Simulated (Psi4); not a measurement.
**CH₆ClNSi: single-point calculation**

- system: CH₆ClNSi
- method: MP2/6-31G*, RHF (Psi4 1.11)

A bond length was changed on purpose from its optimised value.

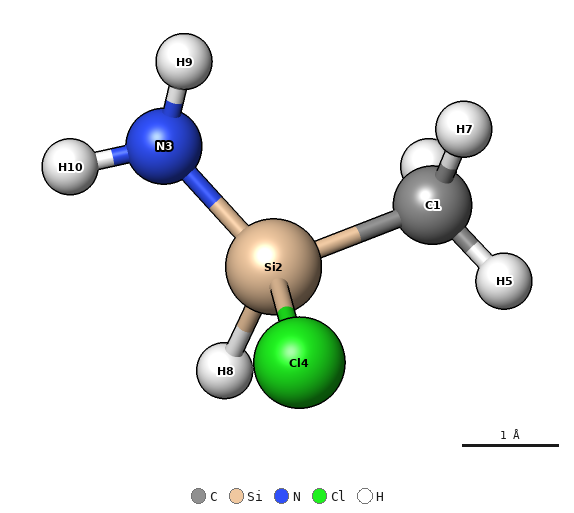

**Figure 1.** The structure as given in the input (ball-and-stick view, seen at a tilt; atoms are numbered from 1 in the order of the input). Bond lengths as drawn: Cl–Si 2.39 Å, C–H 1.09 Å, C–Si 1.85 Å, H–N 1.01 Å, H–Si 1.48 Å and N–Si 1.71 Å.

**Summary**

```tsv
quantity	value
outcome	converged
total energy	−844.777835 hartree
SCF energy	−844.279615 hartree
MP2 energy	−844.777835 hartree
correlation energy	−0.498220 hartree
basis functions	76
HOMO of the SCF reference	−11.23 eV
LUMO of the SCF reference	3.76 eV
hardware	1 thread of Intel Xeon @ 2.90GHz (Ice Lake), 64 GiB of memory available, shared host
wall time	4.8 s
peak memory	0.33 GiB
```

**The input (job.json)**
```
{
 "schema_name": "qcschema_input",
 "schema_version": 1,
 "molecule": {
  "schema_name": "qcschema_molecule",
  "schema_version": 2,
  "symbols": ["C", "Si", "N", "Cl", "H", "H", "H", "H", "H", "H"],
  "geometry": [-1.93108656, 2.02871359, -0.29377115, -0.28948148, -0.99087978, 0.37934929, 2.08477043, -0.50257455, 2.5037794, 1.12419807, -2.63144363, -3.59199142, -3.43474164, 1.74374289, -1.67705068, -2.75349537, 2.80236747, 1.43457236, -0.61319156, 3.41577257, -1.07196037, -1.95414122, -2.97868269, 1.43003702, 3.30685631, 0.93701881, 2.25206788, 2.95763492, -1.99451333, 3.30313355],
  "molecular_charge": 0,
  "molecular_multiplicity": 1,
  "fix_symmetry": "c1"
 },
 "driver": "energy",
 "model": {
  "method": "mp2",
  "basis": "6-31G*"
 },
 "keywords": {
  "reference": "rhf",
  "puream": true,
  "e_convergence": 1e-09,
  "d_convergence": 1e-08,
  "scf_type": "pk",
  "num_frozen_docc": 12,
  "mp2_type": "conv"
 }
}
```

Run as:
```bash
psi4 --qcschema job.json -n 1 --memory 2200MB
```

**Log**
```
Psi4 1.11 release

   => Loading Basis Set <=

    Name: 6-31G*
    Role: ORBITAL
    Keyword: BASIS

         ---------------------------------------------------------
                                   SCF
                              RHF Reference
                        1 Threads,   2098 MiB Core
         ---------------------------------------------------------

  ==> Geometry <==

    Molecular point group: c1
    Full point group: C1

    Geometry (in Bohr), charge = 0, multiplicity = 1:

       Center              X                  Y                   Z               Mass
    ------------   -----------------  -----------------  -----------------  -----------------
         C           -2.296604803034     3.065358714850     0.524625667643    12.000000000000
         SI          -0.654999723034     0.045765344850     1.197746107643    27.976926534650
         N            1.719252186966     0.534070574850     3.322176217643    14.003074004430
         CL           0.758679826966    -1.594798505150    -2.773594602357    34.968852682000
         H           -3.800259883034     2.780388014850    -0.858653862357     1.007825032230
         H           -3.119013613034     3.839012594850     2.252969177643     1.007825032230
         H           -0.978709803034     4.452417694850    -0.253563552357     1.007825032230
         H           -2.319659463034    -1.942037565150     2.248433837643     1.007825032230
         H            2.941338066966     1.973663934850     3.070464697643     1.007825032230
         H            2.592116676966    -0.957868205150     4.121530367643     1.007825032230

  Running in c1 symmetry.

  Rotational constants: A =      0.19411  B =      0.08812  C =      0.06718 [cm^-1]
  Rotational constants: A =   5819.38861  B =   2641.81651  C =   2013.86359 [MHz]
  Nuclear repulsion =  210.288818378948520

  Charge       = 0
  Multiplicity = 1
  Electrons    = 50
  Nalpha       = 25
  Nbeta        = 25

  ==> Algorithm <==

  SCF Algorithm Type is PK.
  DIIS enabled.
  MOM disabled.
  Fractional occupation disabled.
  Guess Type is SAD.
  Energy threshold   = 1.00e-09
  Density threshold  = 1.00e-08
  Integral threshold = 1.00e-12

  ==> Primary Basis <==

  Basis Set: 6-31G*
    Blend: 6-31G*
    Number of shells: 40
    Number of basis functions: 76
    Number of Cartesian functions: 80
    Spherical Harmonics?: true
    Max angular momentum: 2

  ==> Integral Setup <==

  Using in-core PK algorithm.
   Calculation information:
      Number of atoms:                  10
      Number of AO shells:              40
      Number of primitives:            108
      Number of atomic orbitals:        80
      Number of basis functions:        76

      Integral cutoff                 1.00e-12
      Number of threads:                 1

  Performing in-core PK
  Using 8564402 doubles for integral storage.
  We computed 299018 shell quartets total.
  Whereas there are 336610 unique shell quartets.

  ==> DiskJK: Disk-Based J/K Matrices <==

    J tasked:                  Yes
    K tasked:                  Yes
    wK tasked:                  No
    Memory [MiB]:             1573
    Schwarz Cutoff:          1E-12

  Minimum eigenvalue in the overlap matrix is 1.4162481644E-02.
  Reciprocal condition number of the overlap matrix is 2.9657497742E-03.
    Using symmetric orthogonalization.

  ==> Pre-Iterations <==

  SCF Guess: Superposition of Atomic Densities via on-the-fly atomic UHF (no occupation information).

   -------------------------
    Irrep   Nso     Nmo
   -------------------------
     A         76      76
   -------------------------
    Total      76      76
   -------------------------

  ==> Iterations <==

                        Total Energy        Delta E     RMS |[F,P]|

   @RHF iter SAD:  -843.34980978263457   -8.43350e+02   0.00000e+00
   @RHF iter   1:  -844.15638673649221   -8.06577e-01   6.10990e-03 ADIIS/DIIS
   @RHF iter   2:  -844.25626833905312   -9.98816e-02   2.89141e-03 ADIIS/DIIS
   @RHF iter   3:  -844.27834857740800   -2.20802e-02   5.00546e-04 ADIIS/DIIS
   @RHF iter   4:  -844.27951379484477   -1.16522e-03   1.54954e-04 ADIIS/DIIS
   @RHF iter   5:  -844.27961001257768   -9.62177e-05   2.80893e-05 DIIS
   @RHF iter   6:  -844.27961457870697   -4.56613e-06   6.32339e-06 DIIS
   @RHF iter   7:  -844.27961487775167   -2.99045e-07   1.68282e-06 DIIS
   @RHF iter   8:  -844.27961490307302   -2.53214e-08   5.51994e-07 DIIS
   @RHF iter   9:  -844.27961490576718   -2.69415e-09   1.32211e-07 DIIS
   @RHF iter  10:  -844.27961490595067   -1.83491e-10   3.92244e-08 DIIS
   @RHF iter  11:  -844.27961490596545   -1.47793e-11   1.00268e-08 DIIS
   @RHF iter  12:  -844.27961490596795   -2.50111e-12   2.66262e-09 DIIS
  Energy and wave function converged.

  ==> Post-Iterations <==

    Orbital Energies [Eh]
    ---------------------

    Doubly Occupied:

       1A   -104.770017     2A    -68.833153     3A    -15.568841
       4A    -11.227235     5A    -10.506819     6A     -7.974765
       7A     -7.972758     8A     -7.972743     9A     -6.185723
      10A     -4.291992    11A     -4.291329    12A     -4.290717
      13A     -1.167378    14A     -1.025341    15A     -0.968651
      16A     -0.717192    17A     -0.686998    18A     -0.591400
      19A     -0.584216    20A     -0.549396    21A     -0.492219
      22A     -0.486188    23A     -0.427240    24A     -0.415952
      25A     -0.412721

    Virtual:

      26A      0.138056    27A      0.161605    28A      0.186825
      29A      0.245749    30A      0.252134    31A      0.259921
      32A      0.292821    33A      0.305158    34A      0.305424
      35A      0.375135    36A      0.436498    37A      0.492295
      38A      0.537164    39A      0.622918    40A      0.647726
      41A      0.667291    42A      0.756179    43A      0.759725
      44A      0.784066    45A      0.837898    46A      0.851510
      47A      0.921092    48A      0.938894    49A      0.957032
      50A      1.031489    51A      1.066053    52A      1.128340
      53A      1.144306    54A      1.179253    55A      1.185618
      56A      1.196750    57A      1.199320    58A      1.210710
      59A      1.227419    60A      1.246370    61A      1.272153
      62A      1.289630    63A      1.392184    64A      1.438291
      65A      1.448686    66A      1.559885    67A      1.955551
      68A      1.999247    69A      2.058447    70A      2.119072
      71A      2.449711    72A      2.488775    73A      2.576593
      74A      2.584628    75A      2.697119    76A      2.751893

    Final Occupation by Irrep:
              A
    DOCC [    25 ]
    NA   [    25 ]
    NB   [    25 ]

  @RHF Final Energy:  -844.27961490596795

   => Energetics <=

    Nuclear Repulsion Energy =            210.2888183789485197
    One-Electron Energy =               -1584.3148990154290914
    Two-Electron Energy =                 529.7464657305126821
    Total Energy =                       -844.2796149059679465

Computation Completed

Properties will be evaluated at   0.000000,   0.000000,   0.000000 [a0]

Properties computed using the SCF density matrix

 Multipole Moments:

 ------------------------------------------------------------------------------------
     Multipole            Electronic (a.u.)      Nuclear  (a.u.)        Total (a.u.)
 ------------------------------------------------------------------------------------

 L = 1.  Multiply by 2.5417464519 to convert [e a0] to [Debye]
 Dipole X            :          2.6545538           -2.7014906           -0.0469368
 Dipole Y            :         -4.9780893            5.8053630            0.8272737
 Dipole Z            :         -5.1878801            6.6015055            1.4136254
 Magnitude           :                                                    1.6385730

 ------------------------------------------------------------------------------------

	total time  =          1 seconds =       0.02 minutes
 MINTS: Wrapper to libmints.

   Calculation information:
      Number of threads:                 1
      Number of atoms:                  10
      Number of AO shells:              40
      Number of SO shells:              40
      Number of primitives:            108
      Number of atomic orbitals:        80
      Number of basis functions:        76

      Number of irreps:                  1
      Integral cutoff                 1.00e-12
      Number of functions per irrep: [  76 ]

 OEINTS: Overlap, kinetic, potential, dipole, and quadrupole integrals
         stored in file 35.

      Computing two-electron integrals...done
      Computed 3846582 non-zero two-electron integrals.
        Stored in file 33.

  Module OCC Options:
  ----------------------------------------------------------------------------
  ACTIVE                        => (empty)
  BASIS_RELATIVISTIC            => (empty)
  BENCH                         => (empty)
  CACHELEVEL                    => (empty)
  CCL_ENERGY                    => (empty)
  CC_MAXITER                    => (empty)
  CC_TYPE                       => (empty)
  CEPA_OS_SCALE                 => (empty)
  CEPA_SOS_SCALE                => (empty)
  CEPA_SS_SCALE                 => (empty)
  CEPA_TYPE                     => (empty)
  CI_TYPE                       => (empty)
  CUBEPROP_BASIS_FUNCTIONS      => (empty)
  CUBEPROP_FILEPATH             => (empty)
  CUBEPROP_ISOCONTOUR_THRESHOLD => (empty)
  CUBEPROP_ORBITALS             => (empty)
  CUBEPROP_TASKS                => (empty)
  CUBIC_BASIS_TOLERANCE         => (empty)
  CUBIC_BLOCK_MAX_POINTS        => (empty)
  CUBIC_GRID_OVERAGE            => (empty)
  CUBIC_GRID_SPACING            => (empty)
  CUTOFF                        => (empty)
  DDX                           => (empty)
  DEBUG                         => (empty)
  DERTYPE                       => (empty)
  DF_BASIS_CC                   => (empty)
  DIE_IF_NOT_CONVERGED          => (empty)
  DIIS_MAX_VECS                 => (empty)
  DIIS_MIN_VECS                 => (empty)
  DKH_ORDER                     => (empty)
  DOCC                          => (empty)
  DO_DIIS                       => (empty)
  DO_LEVEL_SHIFT                => (empty)
  DO_SCS                        => (empty)
  DO_SOS                        => (empty)
  E3_SCALE                      => (empty)
  EA_POLES                      => (empty)
  EKT_EA                        => (empty)
  EKT_IP                        => (empty)
  EP_EA_POLES                   => (empty)
  EP_IP_POLES                   => (empty)
  EP_MAXITER                    => (empty)
  EXTERNAL_POTENTIAL_SYMMETRY   => (empty)
  E_CONVERGENCE                 => 1e-09           !
  FREEZE_CORE                   => (empty)
  FREEZE_CORE_POLICY            => (empty)
  FROZEN_DOCC                   => (empty)
  FROZEN_UOCC                   => (empty)
  INTEGRAL_PACKAGE              => (empty)
  IP_POLES                      => (empty)
  LEVEL_SHIFT                   => (empty)
  LITERAL_CFOUR                 => (empty)
  LS_THC_BASIS_TOLERANCE        => (empty)
  LS_THC_DF                     => (empty)
  LS_THC_PRUNING_SCHEME         => (empty)
  LS_THC_RADIAL_POINTS          => (empty)
  LS_THC_SPHERICAL_POINTS       => (empty)
  LS_THC_S_EPSILON              => (empty)
  LS_THC_WEIGHTS_TOLERANCE      => (empty)
  MAT_NUM_COLUMN_PRINT          => (empty)
  MAX_MOGRAD_CONVERGENCE        => (empty)
  MAX_RADIAL_MOMENT             => (empty)
  MBIS_D_CONVERGENCE            => (empty)
  MBIS_MAXITER                  => (empty)
  MBIS_PRUNING_SCHEME           => (empty)
  MBIS_RADIAL_POINTS            => (empty)
  MBIS_SPHERICAL_POINTS         => (empty)
  MOGRAD_DAMPING                => (empty)
  MOLDEN_WITH_VIRTUAL           => (empty)
  MO_MAXITER                    => (empty)
  MO_READ                       => (empty)
  MO_STEP_MAX                   => (empty)
  MO_WRITE                      => (empty)
  MP2_OS_SCALE                  => (empty)
  MP2_SOS_SCALE                 => (empty)
  MP2_SOS_SCALE2                => (empty)
  MP2_SS_SCALE                  => (empty)
  MP2_TYPE                      => CONV            !
  MP_TYPE                       => (empty)
  NAT_ORBS                      => (empty)
  NUM_FROZEN_DOCC               => 12              !
  NUM_FROZEN_UOCC               => (empty)
  NUM_GPUS                      => (empty)
  OCC_ORBS_PRINT                => (empty)
  OEPROP                        => (empty)
  OPT_METHOD                    => (empty)
  ORBITAL_OPTIMIZER_PACKAGE     => (empty)
  ORB_OPT                       => FALSE           !
  ORB_RESP_SOLVER               => (empty)
  ORTH_TYPE                     => (empty)
  OS_SCALE                      => (empty)
  PARENT_SYMMETRY               => (empty)
  PCG_BETA_TYPE                 => (empty)
  PCG_CONVERGENCE               => (empty)
  PCG_MAXITER                   => (empty)
  PCM                           => (empty)
  PE                            => (empty)
  PRINT                         => (empty)
  PRINT_NOONS                   => (empty)
  PROPERTIES                    => (empty)
  PROPERTIES_ORIGIN             => (empty)
  PUREAM                        => TRUE            !
  QC_MODULE                     => (empty)
  RAS1                          => (empty)
  RAS2                          => (empty)
  RAS3                          => (empty)
  RAS4                          => (empty)
  RELATIVISTIC                  => (empty)
  RELAXED                       => (empty)
  REMP_A                        => (empty)
  RESTRICTED_DOCC               => (empty)
  RESTRICTED_UOCC               => (empty)
  RMS_MOGRAD_CONVERGENCE        => (empty)
  R_CONVERGENCE                 => (empty)
  SCF_TYPE                      => PK              !
  SCREENING                     => (empty)
  SCS_TYPE                      => (empty)
  SOCC                          => (empty)
  SOS_TYPE                      => (empty)
  SPIN_SCALE_TYPE               => NONE            !
  SS_SCALE                      => (empty)
  SYMMETRIZE                    => (empty)
  TPDM_ABCD_TYPE                => (empty)
  WFN                           => (empty)
  WFN_TYPE                      => OMP2            !
  WRITER_FILE_LABEL             => (empty)
  ZORA_BASIS_TOLERANCE          => (empty)
  ZORA_NR_DEBUG                 => (empty)
  ZORA_PRUNING_SCHEME           => (empty)
  ZORA_RADIAL_POINTS            => (empty)
  ZORA_SPHERICAL_POINTS         => (empty)

 ==============================================================================
 ==============================================================================
 ==============================================================================

                             MP2

 ==============================================================================
 ==============================================================================
 ==============================================================================

	MO spaces per irreps...

	IRREP   FC    OCC   VIR  FV
	==============================
	   A    12    13    51    0
	==============================

	Memory is   2200 MB
	Cost of iabc is     24 MB
	Cost of abcd is     48 MB
	Switching to the incore algorithm for iabc..
	Switching to the incore algorithm for abcd..

	Computing MP2 energy using SCF MOs (Canonical MP2)...
	==============================================================================
	Nuclear Repulsion Energy (a.u.)    :   210.28881837894852
	SCF Energy (a.u.)                  :  -844.27961490596795
	REF Energy (a.u.)                  :  -844.27961490596795
	Alpha-Alpha Contribution (a.u.)    :    -0.06020014689550
	Alpha-Beta Contribution (a.u.)     :    -0.37782017823368
	Beta-Beta Contribution (a.u.)      :    -0.06020014689550
	Scaled_SS Correlation Energy (a.u.):    -0.04013343126366
	Scaled_OS Correlation Energy (a.u.):    -0.45338421388041
	SCS-MP2 Total Energy (a.u.)        :  -844.77313255111210
	SOS-MP2 Total Energy (a.u.)        :  -844.73299911984839
	SCSN-MP2 Total Energy (a.u.)       :  -844.49151942304002
	SCS-MP2-VDW Total Energy (a.u.)    :  -844.82342488100267
	SOS-PI-MP2 Total Energy (a.u.)     :  -844.80856315549511
	MP2 Correlation Energy (a.u.)      :    -0.49822047202467
	MP2 Total Energy (a.u.)            :  -844.77783537799257
	==============================================================================

	total time  =          0 seconds =       0.00 minutes

    Psi4 run time: 0:00:03.74
```

**File result.json**
```
{
 "driver": "energy",
 "model": {
  "method": "mp2",
  "basis": "6-31G*"
 },
 "success": true,
 "return_result": -844.7778353779926,
 "properties": {
  "calcinfo_nbasis": 76,
  "calcinfo_nmo": 76,
  "calcinfo_nalpha": 25,
  "calcinfo_nbeta": 25,
  "calcinfo_natom": 10,
  "nuclear_repulsion_energy": 210.28881837894852,
  "return_energy": -844.7778353779926,
  "scf_one_electron_energy": -1584.314899015429,
  "scf_two_electron_energy": 529.7464657305127,
  "scf_dipole_moment": [-0.04693680253587296, 0.8272736744842346, 1.41362540424754],
  "scf_total_energy": -844.279614905968,
  "scf_iterations": 12,
  "mp2_same_spin_correlation_energy": -0.12040029379099296,
  "mp2_opposite_spin_correlation_energy": -0.3778201782336761,
  "mp2_singles_energy": 0.0,
  "mp2_doubles_energy": -0.498220472024669,
  "mp2_correlation_energy": -0.49822047202462727,
  "mp2_total_energy": -844.7778353779926
 }
}
```

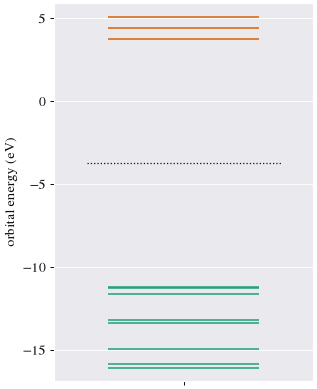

**Figure 2.** Orbital energies near the frontier (SCF reference); the dotted line parts filled from empty levels, and levels within 0.02 eV of each other stand side by side. Highest filled −11.23 eV, lowest empty 3.76 eV, 14.99 eV apart.
